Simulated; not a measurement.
**Charge state 0 of C_N in GaN (F-43m)**

Wanted: the geometry of C_N at charge 0 in GaN (F-43m), and the states that it brings. We take a cell of 54 host atoms with 1 N taken out and 1 C put in.

Method: plane-wave PAW DFT, r2SCAN; relaxation of all atoms of a supercell; PAW set soft_1.

## Step 1: Set-up

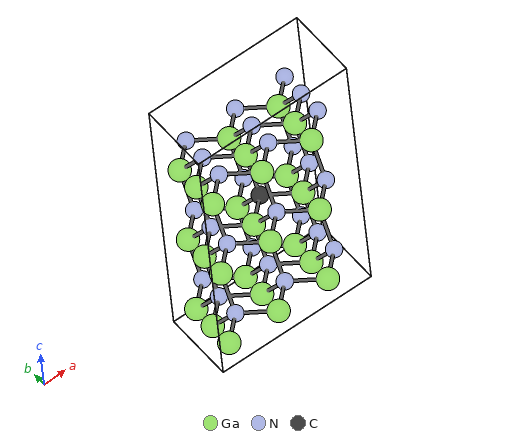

The cell as given, slightly off an axis (gallium green, nitrogen light blue, carbon dark grey).

The cell holds 54 atoms: 27 Ga, 26 N and 1 C. Its edges and angles: a = 9.542 Å, b = 9.542 Å, c = 9.542 Å, α = 60.0°, β = 60.0°, γ = 60.0°. It derives from GaN (space group F-43m). Nearest the centre at fractional (0.417, 0.417, 0.417): C28 at 0.00 Å, Ga45 at 1.95 Å, Ga33 at 1.95 Å, Ga29 at 1.95 Å, Ga27 at 1.95 Å, N46 at 3.18 Å, N34 at 3.18 Å, N44 at 3.18 Å.

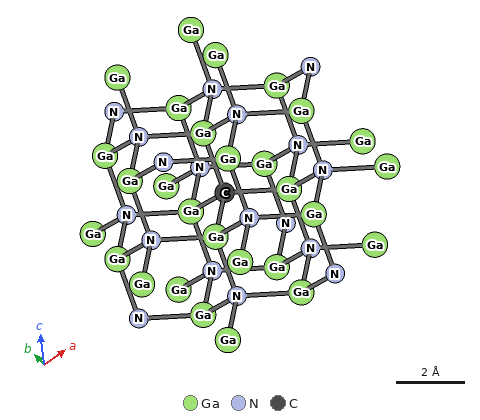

The atoms within 5 Å of the centre.

Coordinates:

```xyz
54
Lattice="0.0000 6.7473 6.7473 6.7473 0.0000 6.7473 6.7473 6.7473 0.0000" Properties=species:S:1:pos:R:3 pbc="T T T"
Ga    0.0000    0.0000    0.0000
N     1.1245    1.1245    1.1245
Ga    2.2491    2.2491    0.0000
N     3.3736    3.3736    1.1245
Ga    4.4982    4.4982    0.0000
N     5.6227    5.6227    1.1245
Ga    2.2491    0.0000    2.2491
N     3.3736    1.1245    3.3736
Ga    4.4982    2.2491    2.2491
N     5.6227    3.3736    3.3736
Ga    6.7473    4.4982    2.2491
N     7.8718    5.6227    3.3736
Ga    4.4982    0.0000    4.4982
N     5.6227    1.1245    5.6227
Ga    6.7473    2.2491    4.4982
N     7.8718    3.3736    5.6227
Ga    8.9964    4.4982    4.4982
N    10.1209    5.6227    5.6227
Ga    0.0000    2.2491    2.2491
N     1.1245    3.3736    3.3736
Ga    2.2491    4.4982    2.2491
N     3.3736    5.6227    3.3736
Ga    4.4982    6.7473    2.2491
N     5.6227    7.8718    3.3736
Ga    2.2491    2.2491    4.4982
N     3.3736    3.3736    5.6227
Ga    4.4982    4.4982    4.4982
C     5.6227    5.6227    5.6227
Ga    6.7473    6.7473    4.4982
N     7.8718    7.8718    5.6227
Ga    4.4982    2.2491    6.7473
N     5.6227    3.3736    7.8718
Ga    6.7473    4.4982    6.7473
N     7.8718    5.6227    7.8718
Ga    8.9964    6.7473    6.7473
N    10.1209    7.8718    7.8718
Ga    0.0000    4.4982    4.4982
N     1.1245    5.6227    5.6227
Ga    2.2491    6.7473    4.4982
N     3.3736    7.8718    5.6227
Ga    4.4982    8.9964    4.4982
N     5.6227   10.1209    5.6227
Ga    2.2491    4.4982    6.7473
N     3.3736    5.6227    7.8718
Ga    4.4982    6.7473    6.7473
N     5.6227    7.8718    7.8718
Ga    6.7473    8.9964    6.7473
N     7.8718   10.1209    7.8718
Ga    4.4982    4.4982    8.9964
N     5.6227    5.6227   10.1209
Ga    6.7473    6.7473    8.9964
N     7.8718    7.8718   10.1209
Ga    8.9964    8.9964    8.9964
N    10.1209   10.1209   10.1209
```

Known beforehand: the electronic dielectric constant, 6.00, and the static one, 10.56, computed on the host (DFPT, PBEsol, on the r2SCAN cell), and a cell off the functional's own equilibrium shifts the ionic part.

The cell's shortest repeat is 9.5 Å.

Spin is on, and the cell's moment is fixed at 1 μB.

## Step 2: Relaxation, r2SCAN

Each atom starts 0.05 Å or so off its site in a random direction: a symmetric start keeps its symmetry, and would miss off-centre moves and Jahn–Teller distortions. Forces are taken on a 2×2×2 shifted mesh. The electron count is odd, so at least one spin is unpaired; this run locks the moment at 1 μB.

Contents of q0_M1.relax/input.yaml:

```yaml
crystal:
  lattice:
    - [0.0, 2.24909694, 2.24909694]
    - [2.24909694, 0.0, 2.24909694]
    - [2.24909694, 2.24909694, 0.0]
  atoms:
    - { symbol: Ga, position: [0.0, 0.0, 0.0] }
    - { symbol: "N", position: [0.25, 0.25, 0.25] }
  supercell: [3, 3, 3]
  defects: [{ substitution: { at: 27, symbol: C } }]
basis:
  ecutwfc: 500
  xc_grid: 2
hamiltonian:
  xc: r2scan
  pseudopotentials: { kind: paw, paw: { folder: soft_1 } }
kpoints:
  mp_grid: { grid: [2, 2, 2], shift: [0.5, 0.5, 0.5] }
magnetization:
  spin_polarized: true
  initial_magnetization: 1
  spin_locking: { lock_magnetization: hard }
scf:
  occupations: { method: fixed }
  max_iter: 100
output:
  forces: true
  charged_corrections:
    epsilon: 6.0
    static_epsilon: 10.56
    defect_position: [0.416667, 0.416667, 0.416667]
relax:
  f_tol: 0.02
  max_steps: 60
  random_displacement: { amplitude: 0.05, seed: 6412 }
checkpoint:
  write: "../q0_M1.relax.run"
  compress: false
  write_wavefunctions: false
  write_every: 100000
```

Launch:

```bash
$ dft run input.yaml --threads 8 --pin off --max-ram 18841MiB --backend cpu --events-out ev --progress --plain --runs-dir out
```

Numbers of over 12 decimals in the logs are rounded to 6 here.

The program printed:

```text
[... repeated set-up lines and file paths are left out, and long positions are rounded to six places ...]
Warning: This run holds its total moment fixed (magnetization.spin_locking.lock_magnetization: hard) and mixes its density by anderson or broyden (scf.mixing.algorithm, typed or taken by auto). [...]
Engine: dft, aarch64-unknown-linux-gnu
Pseudopotentials: kind: paw
Pseudopotential: Ga, paw, valence charge 13, recommended cutoff 500 eV (meta_gga), soft_1/Ga.paw
Pseudopotential: N, paw, valence charge 5, recommended cutoff 500 eV (meta_gga), soft_1/N.paw
Pseudopotential: C, paw, valence charge 4, recommended cutoff 500 eV (meta_gga), soft_1/C.paw
Functional definition: r2SCAN
  parameter k0 = 0.174
  parameter k1 = 0.065
  parameter a1 = 4.9479
  exchange = r2scan_x(k0 = k0, k1 = k1, a1 = a1)
  correlation = r2scan_c
Crystal: 54 atoms, lattice volume = 614.353 Å³
Basis set: ecut = 500 eV, 15593 PW (Γ), exchange–correlation on 144×144×144 points (8 copies of the dense FFT grid, shifted against one another)
Bands: 297, of which v1, the nominal top of the filled ones, is band 243 counted from 1 (242 counted from 0)
Symmetry: 1 space group operations
k-points: 4 of 8 (time reversal used)
Non-local potential: Ga, projectors of the file, l = 0: 2, l = 1: 2, l = 2: 3, l = 3: 1
Non-local potential: N, projectors of the file, l = 0: 2, l = 1: 2, l = 2: 1
Non-local potential: C, projectors of the file, l = 0: 2, l = 1: 2, l = 2: 1
PAW form: soft (Blöchl's): semilocal exchange-correlation on the pseudo side does not see the compensation charge
PAW frozen core: Ga, regenerated for the run's functional (the file was generated under x = pbe(κ = 0.804, μ = 0.219515), c = pbe(β = 0.066725))
PAW frozen core: N, regenerated for the run's functional (the file was generated under x = pbe(κ = 0.804, μ = 0.219515), c = pbe(β = 0.066725))
PAW frozen core: C, regenerated for the run's functional (the file was generated under x = pbe(κ = 0.804, μ = 0.219515), c = pbe(β = 0.066725))
PAW one-centre angular grid: Ga, 590 points (default); XC on 160 Gauss nodes
PAW one-centre angular grid: N, 302 points (default); XC on 160 Gauss nodes
PAW one-centre angular grid: C, 302 points (default); XC on 219 of its mesh's 2255 points in the sphere
Initial density: superposition of atomic densities (chi_scale 0.1, normalization cell, long waves kept (reshape's long-wave potential 0.21 eV rms))
Starting moments: Σ|m| = 1 μB on 54 of 54 sites
Initial wavefunctions: pseudopotential atomic-orbital guess
Functional: x = r2scan, c = r2scan; τ floored in thin density (d = 2e-4 eV/Å³)
SCF iter   1: F=—  HF=-112638.390166 eV  |F-HF|=—  |Δ(HF+E_count)|=         —  Δρ=5.79e-2 (↑5.75e-2 ↓5.79e-2)  dr2=7.39e1  dr2_τ=1.93e0  dr2_m=2.74e-2  M=1.000 μB ∫|m|=1.030 μB  β_m=1.20  ethr=3.10e-3  ⟨swp⟩=4.0  Hψ=6260  notcnv=0  defer=393
preconditioner: auto → Resta (q_TF=auto, 2.623 Å⁻¹)  ε∞=4.4  [insulator: Δε(μ)=0.010 eV  Ē_g=17.794 eV  n_scr=168 (ndim 8)  ℏωp=33.0 eV  f_vac=0.000  ε∞_Penn≈4.4]
spin=Collinear: Resta preconditioning applied to the charge; magnetization (m = ρ↑ − ρ↓) channel mixes plain (no charge-response kernel on spin).
SCF iter   2: F=—  HF=-112626.291221 eV  |F-HF|=—  |Δ(HF+E_count)|=    1.21e1  Δρ=3.71e-2 (↑3.71e-2 ↓3.64e-2)  dr2=2.65e1  dr2_τ=1.00e-1  dr2_m=1.28e-2  M=1.000 μB ∫|m|=1.222 μB  β_m=1.20  ethr=3.10e-3  ⟨swp⟩=2.0  Hψ=3715  notcnv=0  defer=406  κ⁻¹=1.0e0(r=1)
SCF iter   3: F=—  HF=-112623.962823 eV  |F-HF|=—  |Δ(HF+E_count)|=    2.33e0  Δρ=1.70e-2 (↑1.62e-2 ↓1.70e-2)  dr2=3.84e0  dr2_τ=2.30e-2  dr2_m=1.45e-2  M=1.000 μB ∫|m|=1.265 μB  β_m=1.20  ethr=3.10e-3  ⟨swp⟩=2.6  Hψ=3934  notcnv=0  defer=408  κ⁻¹=7.7e-2(r=2)
SCF iter   4: F=—  HF=-112623.984519 eV  |F-HF|=—  |Δ(HF+E_count)|=   2.17e-2  Δρ=1.02e-2 (↑1.02e-2 ↓9.94e-3)  dr2=1.46e0  dr2_τ=1.18e-2  dr2_m=1.14e-3  M=1.000 μB ∫|m|=1.184 μB  β_m=1.20  ethr=7.91e-4  ⟨swp⟩=2.0  Hψ=2619  notcnv=0  defer=415  κ⁻¹=1.1e-2(r=3)
SCF iter   5: F=—  HF=-112623.943205 eV  |F-HF|=—  |Δ(HF+E_count)|=   4.13e-2  Δρ=2.43e-3 (↑2.35e-3 ↓2.43e-3)  dr2=1.19e-1  dr2_τ=1.18e-3  dr2_m=1.48e-3  M=1.000 μB ∫|m|=1.156 μB  β_m=1.20  ethr=3.01e-4  ⟨swp⟩=2.0  Hψ=3190  notcnv=0  defer=418  κ⁻¹=1.2e-3(r=4)
SCF iter   6: F=—  HF=-112623.961634 eV  |F-HF|=—  |Δ(HF+E_count)|=   1.84e-2  Δρ=1.90e-3 (↑1.74e-3 ↓1.90e-3)  dr2=4.52e-2  dr2_τ=3.49e-4  dr2_m=1.57e-4  M=1.000 μB ∫|m|=1.161 μB  β_m=1.20  ethr=2.45e-5  ⟨swp⟩=2.0  Hψ=3420  notcnv=0  defer=420  κ⁻¹=6.8e-4(r=5)
SCF iter   7: F=—  HF=-112623.984312 eV  |F-HF|=—  |Δ(HF+E_count)|=   2.27e-2  Δρ=1.13e-3 (↑1.13e-3 ↓1.05e-3)  dr2=1.29e-2  dr2_τ=7.22e-5  dr2_m=9.79e-5  M=1.000 μB ∫|m|=1.171 μB  β_m=1.20  ethr=9.32e-6  ⟨swp⟩=2.5  Hψ=3826  notcnv=0  defer=420  κ⁻¹=7.7e-5(r=6)
SCF iter   8: F=—  HF=-112623.990572 eV  |F-HF|=—  |Δ(HF+E_count)|=   6.26e-3  Δρ=5.95e-4 (↑5.09e-4 ↓5.95e-4)  dr2=3.42e-3  dr2_τ=1.82e-5  dr2_m=4.38e-5  M=1.000 μB ∫|m|=1.167 μB  β_m=1.20  ethr=2.66e-6  ⟨swp⟩=2.0  Hψ=2726  notcnv=0  defer=420  κ⁻¹=5.0e-5(r=7)
[...]
relax step   6: F+E_penalty+E_count = -112625.18736364 eV  Δ(F+E_penalty+E_count) = -1.487e-2 eV  max|allowed force component| = 1.107e-1 eV/Å  Δτ_max = 0.0277 Å  (13 SCF iters, accepted)
relax step   7: F+E_penalty+E_count = -112625.18660894 eV  Δ(F+E_penalty+E_count) = +7.547e-4 eV  max|allowed force component| = 1.464e-1 eV/Å  Δτ_max = 0.0119 Å  (9 SCF iters, dr2 threshold 9.05e-7 eV, rejected (line search))
relax step   8: F+E_penalty+E_count = -112625.18896640 eV  Δ(F+E_penalty+E_count) = -1.603e-3 eV  max|allowed force component| = 2.063e-2 eV/Å  Δτ_max = 0.0058 Å  (8 SCF iters, accepted)
relax step   9: F+E_penalty+E_count = -112625.18909043 eV  Δ(F+E_penalty+E_count) = -1.240e-4 eV  max|allowed force component| = 1.564e-2 eV/Å  Δτ_max = 0.0022 Å  (8 SCF iters, accepted)
[...]
relax step  10: F+E_penalty+E_count = -112625.18917638 eV  Δ(F+E_penalty+E_count) = -8.594e-5 eV  max|allowed force component| = 1.696e-2 eV/Å  Δτ_max = 0.0051 Å  (9 SCF iters, accepted)
NSCF: frozen V_eff on 4 k-points
the band table was solved once a step of the walk had ended and its energy, with any forces and stress, was formed, with the checks that follow a solve (9198 applications of the Hamiltonian). They found nothing against the state; [...]
iter 1 solved again at ethr=6.12e-12 eV; its pass at ethr=3.10e-3 eV (dr2=2.97e-8 eV) is discarded
SCF iter   1: F=—  HF=-112625.189176 eV  |F-HF|=—  |Δ(HF+E_count)|=         —  Δρ=1.35e-6 (↑1.35e-6 ↓1.27e-6)  dr2=2.97e-8  dr2_τ=1.65e-10  dr2_m=3.38e-10  M=1.000 μB ∫|m|=1.179 μB  β_m=1.20  ethr=6.12e-12  ⟨swp⟩=1.0  Hψ=6608  notcnv=0
SCF iter   2: F=-112625.189176 eV  HF=-112625.189176 eV  |F-HF|=7.12e-9  |Δ(HF+E_count)|=   6.08e-9  Δρ=9.44e-7 (↑9.44e-7 ↓9.07e-7)  dr2=1.50e-8  dr2_τ=8.08e-11  dr2_m=4.91e-11  M=1.000 μB ∫|m|=1.179 μB  ethr=6.12e-12  ⟨swp⟩=3.0  Hψ=4832  notcnv=0
SCF 11 converged in 2 iterations: F = -112625.189176 eV  dr2 = 1.50e-8
NSCF: frozen V_eff on 4 k-points
the band table was solved once a step of the walk had ended and its energy, with any forces and stress, was formed, with the checks that follow a solve (7170 applications of the Hamiltonian). They found nothing against the state; [...]
SCF converged after 2 iterations
Stability not checked: this state was not tested for a lower state beside it, because the mixer in use, unlike msr1, does not test its closes by its own steps (another_mixer; see scf.mixing.algorithm and scf.lower_state_search)
Magnetization: 1.0000 μB (243.0000 up, 242.0000 down)
Absolute magnetization: 1.1790 μB (∫|ρ↑−ρ↓|, with the PAW one-centre terms)
Spin contamination: 0.0042 ħ² per cell (⟨S²⟩ above its minimum at these occupations)
Per-site moments (μB) at R_I (Å): [(-1.3660253402948684e-6, 0.803249), (0.00755332, 0.801252), (0.00190204, 0.799129), [... 51 left out ...]
Free energy (F): -112625.189176 eV
Harris-Foulkes:  -112625.189176 eV  (|F-HF|=7.12e-9)
Internal energy: -112625.189176 eV  (E = F + TS)
E sigma→0 (E₀):  -112625.189176 eV
Fermi energy:    9.740842 (↑ 9.521156, ↓ 9.740842) eV
--- Per-component energies (eV) ---
  E_band       = -407.531011
  E_kinetic    = 6451.953053
  E_local      = -38078.712333  (includes V_loc(G=0)·N_el)
  E_nonlocal   = -1446.240204
  E_hartree    = 24203.197667
  E_xc         = -3116.943384
  E_vxc        = -3763.023366  (∫ρ·V_xc dr)
  E_paw        = -57783.670343  (= ΣΔE_a)
  E_vpaw       = -12182.857278  (= ΣTr[D̂ρ^β])
  E_aug_tail   = 0.000465  (compensation charges beyond the density's cutoff)
  E_vtau       = 204.952824  (kinetic-family band-sum trace: ∫τ·v_τ [+ j·A + Jᵃ·Aᵃ] dr)
  E_ewald      = -42836.347875
  E_core_change = -18.426223  (= ΣΔE_core)
  E_smearing   = -0.000000  (= −TS)
  E_closure    = 0.000000  (closes the sum)
  Σ components = -112625.189176   (vs F -112625.189176, Δ=0.00e0)
--- Forces (eV/Å), atoms counted from 1 ---
  atom   1  Ga    -0.00058920     0.00008378    -0.00160039
  atom   2  N      0.00193790    -0.00228242    -0.00128838
  [... 24 atoms left out ...]
  atom  27  Ga     0.00973684     0.00797178     0.00701732
  atom  28  C      0.00369982    -0.01646320    -0.01701441
  atom  29  Ga    -0.00527742     0.00914312     0.00490694
  atom  30  N     -0.00082135    -0.00066257    -0.00009493
  [... 2 atoms left out ...]
  atom  33  Ga    -0.00525953     0.00305148     0.00928548
  atom  34  N     -0.00091352    -0.00038299    -0.00092302
  [... 5 atoms left out ...]
  atom  40  N      0.00124475    -0.00227090    -0.00159852
  [... 3 atoms left out ...]
  atom  44  N      0.00350989    -0.00005018    -0.00488130
  atom  45  Ga     0.00247423     0.01283144     0.01224653
  atom  46  N     -0.00232499    -0.00261478    -0.00285331
  [... 8 atoms left out ...]
  max |Σ_I F_I| component: 2.78e-3 eV/Å
--- Band table (eV; the first three rows and the last of 8) ---
  k-point 0 ↑: bands = ["-7.2721", "-6.8047", "-6.6191", "-6.6163", [... 289 left out ...] "18.7375", "18.9463", "19.0986", "20.1383"]
  k-point 1 ↑: bands = ["-7.0909", "-6.9263", "-6.7827", "-6.6928", [... 289 left out ...] "18.5442", "18.5661", "19.1537", "19.2878"]
  [... further k-points left out ...]
--- Relaxed structure (10 steps of the walk, 8 accepted, 0 SCFs on fresh bases) ---
  F+E_penalty+E_count = -112625.18917638 eV   max|allowed force component| = 1.696e-2 eV/Å
  atoms:
    - { symbol: Ga, position: [0.000138, 0.000285, -0.000650] }
    - { symbol: N, position: [0.083845, 0.083487, 0.082562] }
    [... 24 atoms left out ...]
    - { symbol: Ga, position: [0.333582, 0.333255, 0.332291] }
    - { symbol: C, position: [0.417761, 0.415265, 0.414303] }
    - { symbol: Ga, position: [0.332229, 0.336298, 0.667752] }
    - { symbol: N, position: [0.416869, 0.417638, 0.751024] }
    [... 2 atoms left out ...]
    - { symbol: Ga, position: [0.332230, 0.668714, 0.335361] }
    - { symbol: N, position: [0.416868, 0.751972, 0.416709] }
    [... 5 atoms left out ...]
    - { symbol: N, position: [0.751981, 0.082027, 0.416066] }
    [... 3 atoms left out ...]
    - { symbol: N, position: [0.752007, 0.417004, 0.081053] }
    - { symbol: Ga, position: [0.668090, 0.333768, 0.332802] }
    - { symbol: N, position: [0.752227, 0.416903, 0.415964] }
    [... 8 atoms left out ...]
```

Wall time 11 min (8 threads of Arm Neoverse V2, shared host); peak memory 8.6 GiB; 80 min of CPU time.

Step by step:

```tsv
step	energy less that of the first step (eV)	largest force component (eV/Å)
1	0.0000	1.6260
2	-0.8860	0.8403
3	-1.1649	0.8631
4	-1.1808	0.4074
5	-1.1656	0.3934
6	-1.1957	0.1107
7	-1.1949	0.1464
8	-1.1973	0.0206
9	-1.1974	0.0156
10	-1.1975	0.0170
```

Relaxation steps 5, 7 were tried and not accepted.

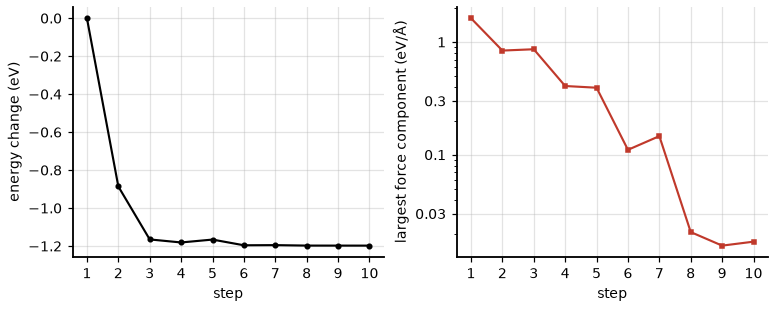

Energy and largest force along the relaxation.

The atoms that moved most (Å, from the sites as typed, ahead of the random displacement, the mean shift of all atoms taken out):

```tsv
atom	dx	dy	dz	length
Ga33	0.027	0.008	0.002	0.028
Ga29	0.027	0.002	0.008	0.028
C28	-0.026	-0.007	-0.007	0.028
N26	-0.018	-0.015	-0.003	0.024
N22	-0.018	-0.003	-0.015	0.023
N10	-0.006	-0.014	-0.014	0.021
N44	-0.014	0.000	0.011	0.018
N46	-0.004	0.012	0.012	0.017
```

The largest force component ends at 0.0170 eV/Å, within the tolerance of 0.02 eV/Å. The energy fell by 1.20 eV, counted from the randomly displaced start.

Neighbours of C28 at the end:

```tsv
atom	distance (Å)
Ga27	1.934
Ga45	1.951
Ga29	1.975
Ga33	1.975
N32	3.181
N24	3.181
N22	3.181
N26	3.181
N40	3.185
N44	3.185
N10	3.192
N46	3.207
N16	3.207
N12	3.208
N30	3.220
N34	3.220
```

## Step 3: Results

| Property | Result |
| --- | --- |
| charge | 0 |
| total moment | 1.00 μB, locked in the input |
| energy gained in the first finished relaxation of this state as set up | 1.20 eV, from the randomly displaced start |
| largest displacement from the ideal sites | 0.03 Å |
| neighbours of C28 | Ga 1.93, Ga 1.95, Ga 1.98, Ga 1.98, N 3.18, N 3.18, N 3.18, N 3.18, N 3.18, N 3.18, N 3.19, N 3.21, N 3.21, N 3.21 Å |
| move of C28 off its site | 0.03 Å |

**Reading.** At charge 0 the cell relaxes by 1.20 eV from its start (a figure that depends in part on that start) in its first finished relaxation; after the last one (r2SCAN) atoms stand up to 0.03 Å from the ideal sites. The energy fell by 1.197 eV from the randomly displaced start; against the sites as typed, Ga33 ends farthest off, by 0.03 Å, once the mean shift is taken out. The character of the states at the filling edge was not obtained, because no run with that analysis finished for this charge. Limits: r2SCAN makes the gap too small and tends to spread out bound carriers.

[Logs are printed without paths, hosts, clocks, repeated set-up lines and the standing remarks that a program may print on its own settings, such as how far it seeks lower states.]

[Hosts, paths, dates, database ids (printed as entryN), source tags and the programs' standing remarks are cut or masked in the printed files.]

[A defect's name tells the site on which it was built; relaxed atoms can leave that site.]

[For some hosts the program warned that the k-mesh of the response run may be too coarse for force constants and the static dielectric constant; such warnings are not shown here.]
